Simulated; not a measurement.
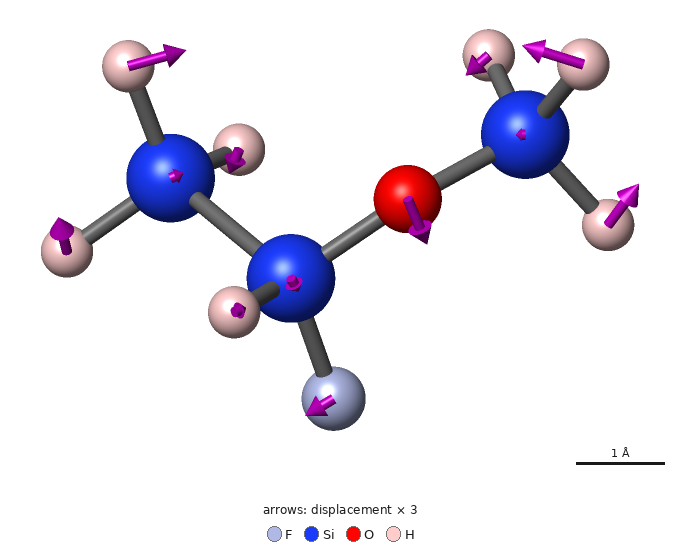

This is a relaxation of Si₃H₇OF. The starting structure is drawn; purple arrows show the displacements, 3 times their true length. The two geometries are superimposed by the best rigid fit.

A ball-and-stick model, seen from a free direction.

The start comes from PBE-D4/def2-SVP.

All numbers below come from an electronic-structure code, RKS PBE0-D4/def2-TZVP. Settings: force threshold 0.005 eV/Å; at most 150 steps.

What did the optimiser do to the structure, and how much energy did it gain?

After 18 geometry steps the energy has fallen by 0.101 eV. The largest force component goes from 1 to 0.0047 eV/Å. The forces were under the threshold at step 15 (counted from 0), but the run went on from there. The atom that moves furthest after the best rigid fit is an H atom (0.25 Å). Largest moves by element: H 0.25 Å, O 0.22 Å, F 0.13 Å, Si 0.07 Å. Near-neighbour distances that change, for instance: F–Si 1.642 → 1.601 Å, O–Si 1.682 → 1.640 Å, O–Si 1.664 → 1.623 Å, H–Si 1.506 → 1.487 Å. Bond angles that change, for instance: Si–O–Si 142.7° → 148.0°. Among other motions, groups turn about O–Si by about 25°, O–Si by about 20°. The run took roughly 5 core-minutes on a shared host.

Hardware used: 4 threads of Arm Neoverse V1. The machine was shared with other jobs. The program was a development build.
